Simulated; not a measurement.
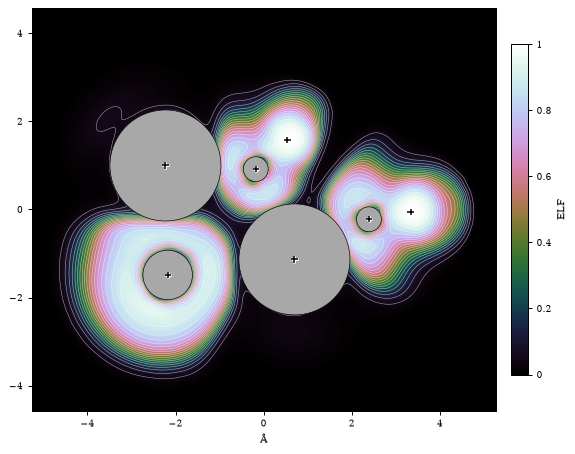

The ELF on a plane through atoms (crosses mark nuclei in the plane; grey discs cover the cores).

The calculation used UKS PBE0-D4/def2-TZVP.

Candidates:
A. C2H7AlO (charge +1, doublet)
B. H6Hf2O6S (charge +1, doublet)

Question: Which candidate gave the map?

Answer: Candidate B: H6Hf2O6S on the plane of atoms Hf6, O9 and H15, which holds Hf, O, S and H. Hf–O (1.92 Å): the ELF peaks at about 0.80 in the valence shell of O, 0.5 Å from its nucleus, and drops to about 0.20 between the two atoms. Hf–S (2.49 Å): the ELF peaks at about 0.90 in the valence shell of S, 0.9 Å from its nucleus, and is about 0.50 at the midpoint.

Time and hardware: of two timed runs behind this (PBE0-D4/def2-TZVP single point), the shorter needed 4.1 s of wall time and the longer 12 s, on 2 threads of AMD EPYC 7R13, plus one NVIDIA H100 GPU for one of the runs. Shared hosts and GPUs; development build.
